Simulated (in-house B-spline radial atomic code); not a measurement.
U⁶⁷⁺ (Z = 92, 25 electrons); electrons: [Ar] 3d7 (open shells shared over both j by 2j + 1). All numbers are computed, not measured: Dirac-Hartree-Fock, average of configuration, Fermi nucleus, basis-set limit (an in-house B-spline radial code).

```
Z = 92
electrons = 25.0
configuration = [Ar] 3d7
hamiltonian = dirac
method = hf
spin_polarised = False
nucleus = fermi
rms_radius = 5.8571
mass_number = 238
atomic_mass = 238.050786936
speed_of_light = 137.035999084
```

Wanted: the large and small radial components of the 3p1/2 spinor.

The spinor has κ = 1: the large component has l = 1 and 1 radial node (r = 0.0567 bohr), the small one has l = 0. The small component carries 1.1 % of the norm; ⟨r⟩ = 0.134 bohr and the eigenvalue is −9556 eV.

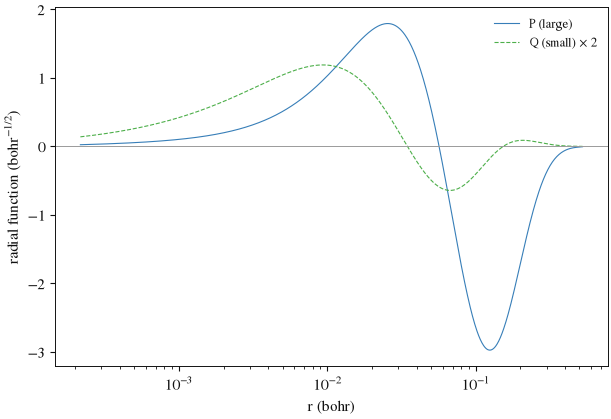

Run time: a run of the calculation behind this took 0.59 s of wall time on one thread (processor not recorded).
